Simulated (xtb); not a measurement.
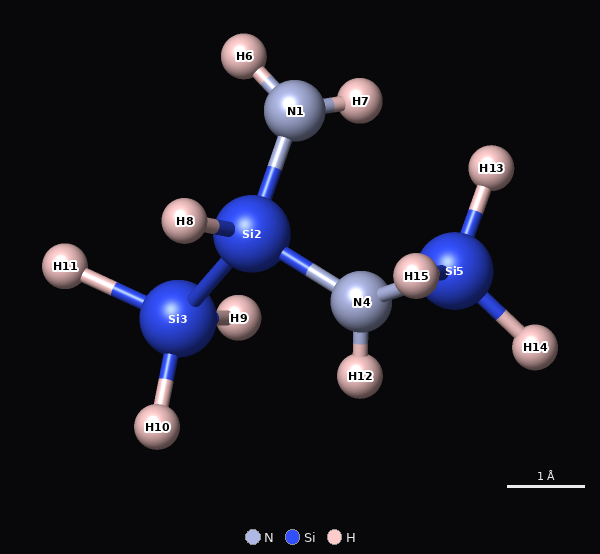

**Figure 1.** The input geometry (ball-and-stick view, seen at a tilt; atoms are numbered from 1 in the order of the input).

# Energy and gradient calculation, with input and output: Si3N2H10

System: Si3N2H10, SMILES N[SiH]([SiH3])N[SiH3].
Method: GFN1-xTB (xtb 6.7.1).

A bond length was changed on purpose from its optimised value.

Input (start.xyz)
```
15

N     -0.695917     0.138537     1.635861
Si     0.447923     0.073237     0.342681
Si     1.391523    -1.973473    -0.151879
N     -0.460227     0.555747    -1.060279
Si    -1.501627     1.922427    -1.260339
H     -0.390707    -0.087263     2.567581
H     -1.620087    -0.228713     1.477701
H      1.416543     1.115497     0.731431
H      0.431213    -3.071933    -0.331369
H      2.206483    -1.973373    -1.374029
H      2.419410    -2.491890     1.083460
H     -0.143987     0.144137    -1.922849
H     -2.481797     1.910597    -0.178069
H     -2.139897     1.726767    -2.565819
H     -0.756077     3.186477    -1.250179
```

Machine: 1 thread of AMD EPYC (Zen 4), 64 GiB of memory available, shared host.

Run as:
```bash
xtb start.xyz --grad --json --gfn1 > run.log 2> xtb.err
```

What the program printed
```
* xtb version 6.7.1
   ID    Z sym.   atoms
    1    7 N      1, 4
    2   14 Si     2, 3, 5
    3    1 H      6-15

           -------------------------------------------------
          |                Calculation Setup                |
           -------------------------------------------------

          program call               : xtb start.xyz --grad --json --gfn1
          coordinate file            : start.xyz
          omp threads                :                     1

########################################################################
[WARNING] Please study the warnings concerning your input carefully
-1- prog_main_parseArguments: The use of '--gfn1' is discouraged, please use '--gfn 1' next time
########################################################################

           -------------------------------------------------
          |                 G F N 1 - x T B                 |
           -------------------------------------------------

      * Hamiltonian:
        H0-scaling (s, p, d)           1.850000    2.250000    2.000000
        zeta-weighting                 0.000000
      * Dispersion:
        s8                             2.400000
        a1                             0.630000
        a2                             5.000000
        s9                             0.000000
      * Repulsion:
        kExp                           1.500000
        rExp                           1.000000
      * Coulomb:
        alpha                          2.000000
        third order                    atomic
        anisotropic                    false
      * Halogen bond correction:
        rad-scale                      1.300000
        damping                        0.440000

          ...................................................
          :                      SETUP                      :
          :.................................................:
          :  # basis functions                  58          :
          :  # atomic orbitals                  55          :
          :  # shells                           33          :
          :  # electrons                        32          :
          :  # halogen bonds                     0          :
          :  max. iterations                   250          :
          :  Hamiltonian                  GFN1-xTB          :
          :  restarted?                      false          :
          :  GBSA solvation                  false          :
          :  PC potential                    false          :
          :  electronic temp.          300.0000000     K    :
          :  accuracy                    1.0000000          :
          :  -> integral cutoff          0.2500000E+02      :
          :  -> integral neglect         0.1000000E-07      :
          :  -> SCF convergence          0.1000000E-05 Eh   :
          :  -> wf. convergence          0.2000000E-04 e    :
          :  Broyden damping             0.4000000          :
          :  net charge                          0          :
          :  unpaired electrons                  0          :
          ...................................................

 iter      E             dE          RMSdq      gap      omega  full diag
   1    -17.5672572 -0.175673E+02  0.597E+00    3.72       0.0  T
   2    -17.6068249 -0.395677E-01  0.354E+00    4.25       1.0  T
   3    -17.6070329 -0.208018E-03  0.693E-01    4.09       1.0  T
   4    -17.6097393 -0.270634E-02  0.201E-01    4.19       1.0  T
   5    -17.6100261 -0.286833E-03  0.420E-02    4.19       1.0  T
   6    -17.6100532 -0.270861E-04  0.154E-02    4.19       1.7  T
   7    -17.6100538 -0.598449E-06  0.418E-03    4.19       6.2  T
   8    -17.6100538 -0.560484E-07  0.854E-04    4.19      30.2  T
   9    -17.6100538 -0.151958E-08  0.278E-04    4.19      92.9  T
  10    -17.6100538 -0.370235E-09  0.291E-05    4.19     887.1  T
  11    -17.6100538 -0.386180E-11  0.346E-06    4.19    7470.4  T

   *** convergence criteria satisfied after 11 iterations ***

         #    Occupation            Energy/Eh            Energy/eV
      -------------------------------------------------------------
         1        2.0000           -0.7413373             -20.1728
       ...           ...                  ...                  ...
        10        2.0000           -0.4647516             -12.6465
        11        2.0000           -0.4620233             -12.5723
        12        2.0000           -0.4573884             -12.4462
        13        2.0000           -0.4528044             -12.3214
        14        2.0000           -0.4368184             -11.8864
        15        2.0000           -0.4187461             -11.3947
        16        2.0000           -0.3946075             -10.7378 (HOMO)
        17                         -0.2407197              -6.5503 (LUMO)
        18                         -0.2377077              -6.4684
        19                         -0.1841938              -5.0122
        20                         -0.1731012              -4.7103
        21                         -0.1682015              -4.5770
       ...                                ...                  ...
        55                          1.7153634              46.6774
      -------------------------------------------------------------
                  HL-Gap            0.1538877 Eh            4.1875 eV
             Fermi-level           -0.3176636 Eh           -8.6441 eV

 SCC (total)                   0 d,  0 h,  0 min,  0.018 sec
 SCC setup                      ...        0 min,  0.000 sec (  0.605%)
 Dispersion                     ...        0 min,  0.000 sec (  0.298%)
 classical contributions        ...        0 min,  0.000 sec (  0.130%)
 integral evaluation            ...        0 min,  0.004 sec ( 24.939%)
 iterations                     ...        0 min,  0.005 sec ( 28.783%)
 molecular gradient             ...        0 min,  0.008 sec ( 44.446%)
 printout                       ...        0 min,  0.000 sec (  0.699%)

         :::::::::::::::::::::::::::::::::::::::::::::::::::::
         ::                     SUMMARY                     ::
         :::::::::::::::::::::::::::::::::::::::::::::::::::::
         :: total energy             -17.451332394847 Eh    ::
         :: gradient norm              0.065488937112 Eh/a0 ::
         :: HOMO-LUMO gap              4.187497938021 eV    ::
         ::.................................................::
         :: SCC energy               -17.610053829228 Eh    ::
         :: -> electrostatic           0.041025233038 Eh    ::
         :: repulsion energy           0.165091111835 Eh    ::
         :: dispersion energy         -0.006369677454 Eh    ::
         :: halogen bond corr.         0.000000000000 Eh    ::
         :: add. restraining           0.000000000000 Eh    ::
         :: total charge               0.000000000000 e     ::
         :::::::::::::::::::::::::::::::::::::::::::::::::::::

           -------------------------------------------------
          |                Property Printout                |
           -------------------------------------------------

    * Orbital Energies and Occupations

         #    Occupation            Energy/Eh            Energy/eV
      -------------------------------------------------------------
         1        2.0000           -0.7413373             -20.1728
       ...           ...                  ...                  ...
         4        2.0000           -0.6027321             -16.4012
         5        2.0000           -0.5725990             -15.5812
         6        2.0000           -0.5482375             -14.9183
         7        2.0000           -0.5083738             -13.8336
         8        2.0000           -0.4809901             -13.0884
         9        2.0000           -0.4686072             -12.7515
        10        2.0000           -0.4647516             -12.6465
        11        2.0000           -0.4620233             -12.5723
        12        2.0000           -0.4573884             -12.4462
        13        2.0000           -0.4528044             -12.3214
        14        2.0000           -0.4368184             -11.8864
        15        2.0000           -0.4187461             -11.3947
        16        2.0000           -0.3946075             -10.7378 (HOMO)
        17                         -0.2407197              -6.5503 (LUMO)
        18                         -0.2377077              -6.4684
        19                         -0.1841938              -5.0122
        20                         -0.1731012              -4.7103
        21                         -0.1682015              -4.5770
        22                         -0.1563722              -4.2551
        23                         -0.1550481              -4.2191
        24                         -0.1430461              -3.8925
        25                         -0.1059581              -2.8833
        26                         -0.0842319              -2.2921
        27                         -0.0648180              -1.7638
       ...                                ...                  ...
        55                          1.7153634              46.6774
      -------------------------------------------------------------
                  HL-Gap            0.1538877 Eh            4.1875 eV
             Fermi-level           -0.3176636 Eh           -8.6441 eV

  Mulliken/CM5 charges         n(s)   n(p)   n(d)
     1N    -0.48313 -0.89888   1.434  4.049  0.000
     2Si    0.32864  0.29141   1.146  1.697  0.829
     3Si    0.17898 -0.03588   1.363  2.025  0.433
     4N    -0.42669 -0.70417   1.452  3.975  0.000
     5Si    0.30962  0.08640   1.226  1.821  0.644
     6H     0.20888  0.40342   0.791  0.000  0.000
     7H     0.21639  0.41257   0.784  0.000  0.000
     8H    -0.06911  0.02168   1.069  0.000  0.000
     9H    -0.07369  0.01025   1.074  0.000  0.000
    10H    -0.07673  0.00743   1.077  0.000  0.000
    11H    -0.10769 -0.05868   1.108  0.000  0.000
    12H     0.22263  0.42853   0.777  0.000  0.000
    13H    -0.07071  0.01913   1.071  0.000  0.000
    14H    -0.08258  0.00498   1.083  0.000  0.000
    15H    -0.07477  0.01181   1.075  0.000  0.000

Wiberg/Mayer (AO) data.
largest (>0.10) Wiberg bond orders for each atom

 ---------------------------------------------------------------------------
     #   Z sym  total        # sym  WBO       # sym  WBO       # sym  WBO
 ---------------------------------------------------------------------------
     1   7 N    3.216 --     2 Si   1.291     6 H    0.917     7 H    0.907
     2  14 Si   4.666 --     1 N    1.291     4 N    1.141     3 Si   0.972
                             8 H    0.907     5 Si   0.127
     3  14 Si   3.893 --     2 Si   0.972    10 H    0.920     9 H    0.917
                            11 H    0.904
     4   7 N    3.370 --     5 Si   1.241     2 Si   1.141    12 H    0.873
     5  14 Si   4.249 --     4 N    1.241    13 H    0.940    14 H    0.939
                            15 H    0.937     2 Si   0.127
     6   1 H    0.957 --     1 N    0.917
     7   1 H    0.956 --     1 N    0.907
     8   1 H    0.989 --     2 Si   0.907
     9   1 H    0.990 --     3 Si   0.917
    10   1 H    0.989 --     3 Si   0.920
    11   1 H    0.980 --     3 Si   0.904
    12   1 H    0.954 --     4 N    0.873
    13   1 H    0.990 --     5 Si   0.940
    14   1 H    0.989 --     5 Si   0.939
    15   1 H    0.989 --     5 Si   0.937
 ---------------------------------------------------------------------------

Topologies differ in total number of bonds
Writing topology from bond orders to xtbtopo.mol

 dipole moment from electron density (au)
     X       Y       Z
  -0.4270  -0.2307   0.0111  total (Debye):    1.234

           -------------------------------------------------
          | TOTAL ENERGY              -17.451332394847 Eh   |
          | GRADIENT NORM               0.065488937112 Eh/α |
          | HOMO-LUMO GAP               4.187497938021 eV   |
           -------------------------------------------------

------------------------------------------------------------------------
------------------------------------------------------------------------
 total:
 *  cpu-time:     0 d,  0 h,  0 min,  0.027 sec
 * ratio c/w:     1.000 speedup
 SCF:
 *  cpu-time:     0 d,  0 h,  0 min,  0.018 sec
 * ratio c/w:     1.000 speedup
```

Standard error
```
normal termination of xtb
```

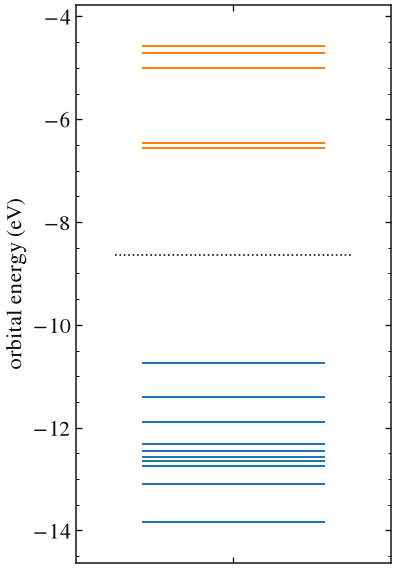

**Figure 2.** Orbital energies near the frontier; the dotted line parts filled from empty levels, and levels within 0.02 eV of each other stand side by side. Highest filled −10.74 eV, lowest empty −6.55 eV, 4.19 eV apart.

Results in brief

```csv
quantity,value
outcome,converged
electrons treated,32
total energy,−17.451332 hartree
dispersion energy,−0.006370 hartree
basis functions,58
largest force,2.256 eV/Å
HOMO,−10.74 eV
LUMO,−6.55 eV
dipole moment,1.23 D
peak memory,0.067 GiB
```
